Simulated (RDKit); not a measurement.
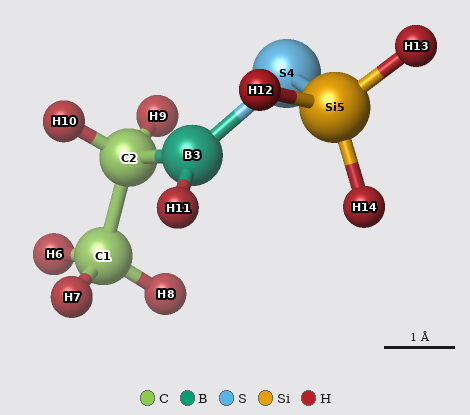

*The structure as given in the input (ball-and-stick view, seen at a tilt; atoms are numbered from 1 in the order of the input).*

Bond lengths as drawn: B–C 1.56 Å, B–H 1.20 Å, B–S 1.79 Å, C–C 1.53 Å, C–H 1.09 to 1.10 Å, H–Si 1.48 Å and S–Si 2.15 Å.

Geometry relaxation of C$_{2}$H$_{9}$BSSi

The run: geometry relaxation of C$_{2}$H$_{9}$BSSi. Method and program: UFF (RDKit 2026.09.1).

The geometry comes from this level: PBE0-D4/def2-TZVP.

The input (ff.py):
```python
import json
import numpy as np
from rdkit import Chem
from rdkit.Chem import AllChem
from rdkit.Chem import rdDetermineBonds

mol = Chem.MolFromXYZFile("mol.xyz")
rdDetermineBonds.DetermineBonds(mol, charge=0)
print("perceived SMILES:", Chem.MolToSmiles(Chem.RemoveHs(mol)))
symbols = [a.GetSymbol() for a in mol.GetAtoms()]
start = mol.GetConformer().GetPositions().copy()

ff = AllChem.UFFGetMoleculeForceField(mol)
e0 = ff.CalcEnergy()
print(f"start   E = {e0:.5f} kcal/mol")
path, flag, n = [], 1, 0
while flag and n < 2000:
    flag = ff.Minimize(maxIts=50, forceTol=0.0001)
    n += 50
    path.append((n, ff.CalcEnergy(), mol.GetConformer().GetPositions().tolist()))
    print(f"{n:5d}   E = {path[-1][1]:.5f} kcal/mol")
print("converged" if flag == 0 else "iteration limit reached")
final = mol.GetConformer().GetPositions()
for a, p in zip(symbols, final):
    print(f"{a:<2} {p[0]:11.5f} {p[1]:11.5f} {p[2]:11.5f}")
print(f"energy gained {e0 - path[-1][1]:.4f} kcal/mol")
json.dump(dict(symbols=symbols, start=start.tolist(), start_energy=e0, energy=path[-1][1], final=final.tolist(), path=path, success=flag == 0), open("results.json", "w"))
```

File mol.xyz:
```
14

C     -1.000200     1.200100     1.933500
C      0.323600     0.957200     1.208900
B      0.226100    -0.060100     0.030100
S      1.097600     0.235700    -1.507700
Si     0.576200    -1.568800    -2.550400
H     -0.868400     1.848700     2.802600
H     -1.439300     0.261200     2.279200
H     -1.729700     1.678300     1.275200
H      0.780000     1.903500     0.902500
H      1.035900     0.502300     1.916300
H     -0.417300    -1.067300     0.145300
H      1.090600    -2.753400    -1.821000
H      1.207900    -1.495100    -3.891200
H     -0.896200    -1.671700    -2.694600
```

Hardware: 1 thread of Arm Neoverse V2, 24 GiB of memory available, shared host.

Launch command:
```bash
python ff.py
```

Log:
```
perceived SMILES: CCBS[SiH3]
start   E = 13.86973 kcal/mol
   50   E = 0.09405 kcal/mol
  100   E = -0.93340 kcal/mol
  150   E = -0.93340 kcal/mol
converged
C     -0.99609     0.51722     1.48188
C      0.45283     0.83125     1.12664
B      1.14251    -0.40193     0.38893
S      1.87251    -0.19849    -1.33566
Si     0.03261    -0.76605    -2.28703
H     -1.44779     1.39191     1.99542
H     -1.04937    -0.35796     2.16494
H     -1.58627     0.30482     0.56468
H      0.48562     1.72303     0.46553
H      1.02046     1.05565     2.05409
H      1.22245    -1.44587     0.93647
H     -0.39000    -2.08897    -1.80273
H      0.23449    -0.82200    -3.74233
H     -1.00717     0.22799    -1.98212
energy gained 14.8031 kcal/mol
```

Trajectory as extended XYZ (Å, eV, eV/Å), 3 frames, from step=50 to step=150:
```
14
Properties=species:S:1:pos:R:3 step=50 energy=0.00408
C    -1.0082    0.6649    1.3994
C     0.4955    0.8363    1.2213
B     1.1116   -0.3462    0.3474
S     1.7080   -0.0156   -1.4080
Si   -0.0298   -0.9384   -2.2727
H    -1.3906    1.4735    2.0604
H    -1.2381   -0.3195    1.8668
H    -1.5323    0.7412    0.4187
H     0.6999    1.8100    0.7252
H     0.9924    0.8380    2.2154
H     1.4756   -1.3241    0.8908
H    -0.1283   -2.3390   -1.8251
H     0.0713   -0.9023   -3.7402
H    -1.2402   -0.2083   -1.8706
14
Properties=species:S:1:pos:R:3 step=100 energy=-0.04048
C    -0.9961    0.5172    1.4819
C     0.4528    0.8313    1.1266
B     1.1425   -0.4019    0.3889
S     1.8725   -0.1985   -1.3357
Si    0.0326   -0.7661   -2.2870
H    -1.4478    1.3919    1.9954
H    -1.0494   -0.3580    2.1649
H    -1.5863    0.3048    0.5647
H     0.4856    1.7230    0.4655
H     1.0205    1.0556    2.0541
H     1.2225   -1.4459    0.9365
H    -0.3900   -2.0890   -1.8027
H     0.2345   -0.8220   -3.7423
H    -1.0072    0.2280   -1.9821
14
Properties=species:S:1:pos:R:3 step=150 energy=-0.04048
C    -0.9961    0.5172    1.4819
C     0.4528    0.8313    1.1266
B     1.1425   -0.4019    0.3889
S     1.8725   -0.1985   -1.3357
Si    0.0326   -0.7661   -2.2870
H    -1.4478    1.3919    1.9954
H    -1.0494   -0.3580    2.1649
H    -1.5863    0.3048    0.5647
H     0.4856    1.7230    0.4655
H     1.0205    1.0556    2.0541
H     1.2225   -1.4459    0.9365
H    -0.3900   -2.0890   -1.8027
H     0.2345   -0.8220   -3.7423
H    -1.0072    0.2280   -1.9821
```

Key numbers:

| quantity | value |
| --- | --- |
| outcome | converged |
| total energy | −0.001487 hartree |
| peak memory | 0.073 GiB |

The RDKit run behind this (14 atoms in its input) took 0.16 s on one thread of Arm Neoverse V2. The machine was shared with other jobs.
